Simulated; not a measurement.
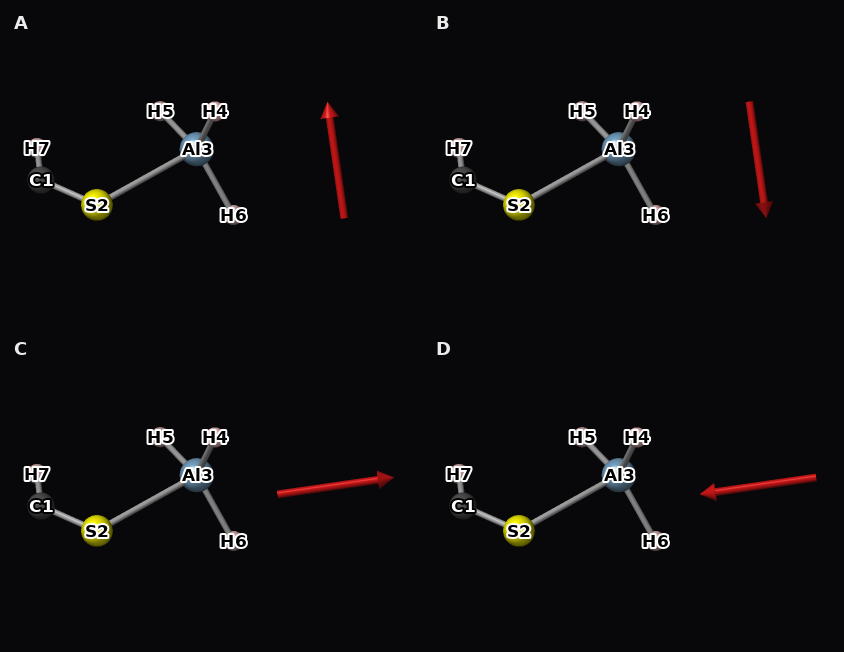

The same molecule four times, each with an arrow. State: neutral, doublet. The geometry was computed by an optimisation with PBE0-D4/def2-TZVP. No frequency run is at hand to confirm it as a minimum. Properties computed with UKS PBE0-D4/def2-TZVP.

### Which arrow points along the dipole moment, from the negative to the positive end?

D. The dipole moment is 2.45 D; it points from the side of H4, H6 to the side of C1, H7 (the outermost atoms at the two ends).

The PBE0-D4/def2-TZVP run behind this (7 atoms in its input) took 29 s of wall time on 2 threads of Arm Neoverse V2. The host was shared with other jobs. The program was a development build.
